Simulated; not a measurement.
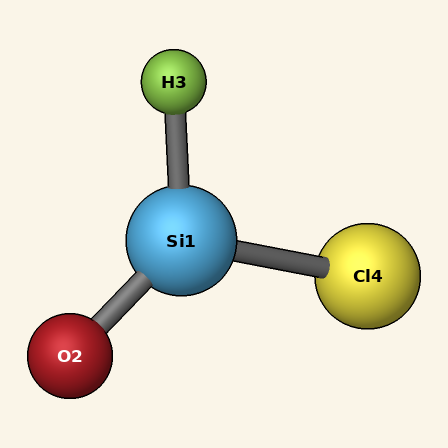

The questions are on Mulliken charges. The computed structure is the end point of a PBE0-D4/def2-TZVP optimisation. Level of theory: RKS PBE0-D4/def2-TZVP.

Question: Which atom carries the highest charge (most positive or least negative)?

Answer: Si1 (0.61 e).

Question: And the lowest?

Answer: O2 (−0.47 e).

List the Mulliken charges.

| atom | value (e) |
| --- | --- |
| Si1 | 0.61 |
| O2 | −0.47 |
| H3 | 0.02 |
| Cl4 | −0.16 |

Mulliken values depend strongly on the basis set and can even reverse the polarity of a bond.

The PBE0-D4/def2-TZVP vibrational analysis behind this (4 atoms in its input) took 59 s on 4 threads of AMD EPYC. The host was shared, so the time is rough. The program was a development build.
